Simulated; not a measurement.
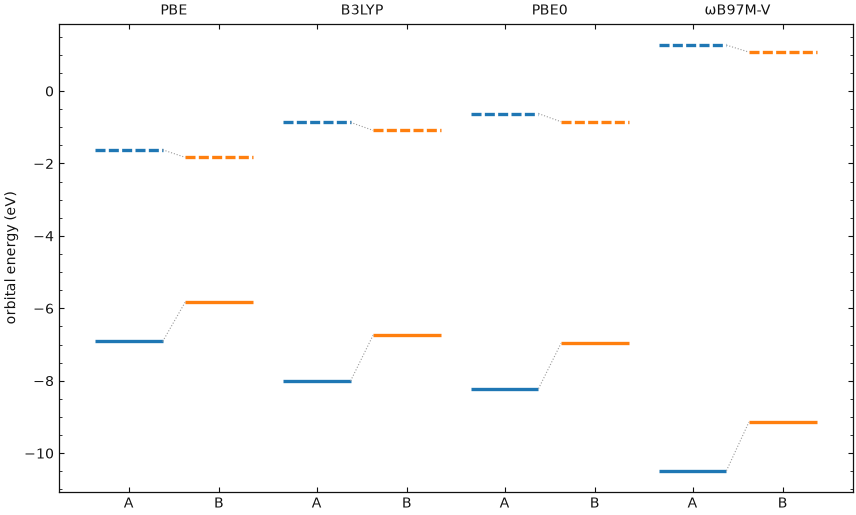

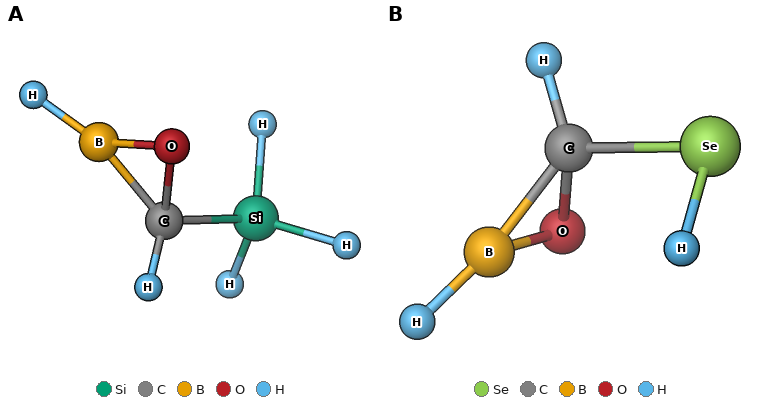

One change: A, CH₅BOSi (SMILES [SiH3][C@@H]1BO1), becomes B, CH₃BOSe (SMILES [SeH][C@@H]1BO1). SiH₃ on C is replaced by SeH. HOMO (solid) and LUMO (dashed) computed in def2-TZVPP at PBE0-D4/def2-TZVP geometries, both minima by their frequencies, gas phase. Empty levels above zero depend strongly on the basis.

**What does the change do to HOMO and LUMO?**

PBE: the HOMO rises by 1.09 eV, the LUMO falls by 0.21 eV, and the separation goes from 5.29 to 4.00 eV. B3LYP: the HOMO rises by 1.26 eV, the LUMO falls by 0.22 eV, and the separation goes from 7.14 to 5.65 eV. PBE0: the HOMO rises by 1.25 eV, the LUMO falls by 0.22 eV, and the separation goes from 7.60 to 6.12 eV. ωB97M-V: the HOMO rises by 1.35 eV, the LUMO falls by 0.19 eV, and the separation goes from 11.76 to 10.22 eV.

**Do the functionals agree on the effect?**

They agree on the direction for both levels; the HOMO shift lies between 1.09 and 1.35 eV and the LUMO shift between −0.22 and −0.19 eV, while the separations themselves differ by up to 6.5 eV between functionals.
